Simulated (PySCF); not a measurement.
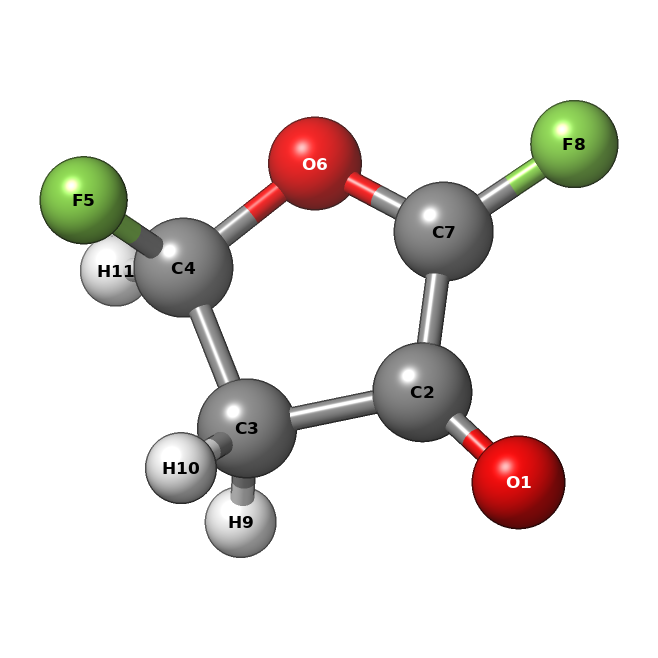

Charge 0, doublet. The computed structure is the end point of a GFN2-xTB optimisation. No frequency run is at hand to confirm it as a minimum. Level of theory: UKS B3LYP, pcH-1 on C F H O, non-relativistic (PySCF 2.14.0). Fermi-contact and spin-dipolar terms alone, no spin-orbit part.

Question: Which nucleus has the largest dipolar (anisotropic) hyperfine coupling?

Answer: 19F at F8: principal values −173.2, −147.4, 320.7 MHz.

List the isotropic and dipolar parts for the nuclei with the largest dipolar parts, one of each equivalent set.

```tsv
atom	isotope	a_iso (MHz)	dipolar part (MHz)
F8	19F	98.5	−173.2, −147.4, 320.7
C7	13C	55.6	−55.7, −54.0, 109.8
O1	17O	−22.2	−101.3, 50.3, 51.0
O6	17O	−18.2	−55.3, 26.9, 28.4
F5	19F	25.9	−12.7, −9.0, 21.8
H11	1H	1.7	−2.4, −2.3, 4.7
C2	13C	−31.5	−4.7, 0.6, 4.0
H9	1H	10.9	−2.6, −1.4, 4.0
```

The PySCF run behind this (11 atoms in its input) took 45 s on one thread of Arm Neoverse V1, with a peak memory of 0.91 GiB. The host was shared, so the time is rough.
